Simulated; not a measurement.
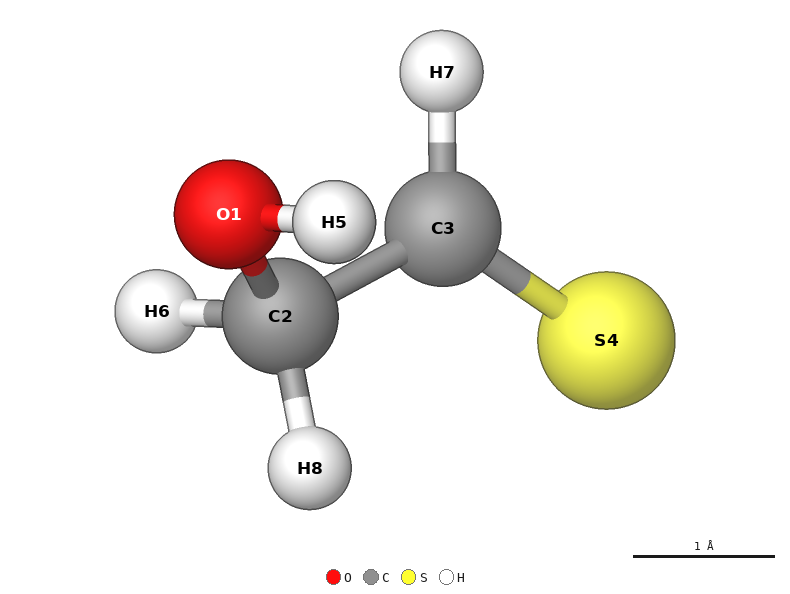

The atoms are numbered. The computed structure is the end point of a PBE-D4/def2-SVP optimisation. No frequency run is at hand to confirm it as a minimum.

Give these bond angles: C2–O1–H5, O1–C2–C3, O1–C2–H6, O1–C2–H8, C3–C2–H6, C3–C2–H8, H6–C2–H8, C2–C3–S4, C2–C3–H7, S4–C3–H7.

| angle | degrees |
| --- | --- |
| C2–O1–H5 | 107.1 |
| O1–C2–C3 | 112.7 |
| O1–C2–H6 | 106.4 |
| O1–C2–H8 | 114.1 |
| C3–C2–H6 | 107.1 |
| C3–C2–H8 | 109.8 |
| H6–C2–H8 | 106.3 |
| C2–C3–S4 | 126.1 |
| C2–C3–H7 | 112.6 |
| S4–C3–H7 | 121.3 |

Cost: the run behind this (8 atoms in its input) took 28 s (wall time) on 2 threads of Arm Neoverse V2. The host was shared with other jobs. The program was a development build.
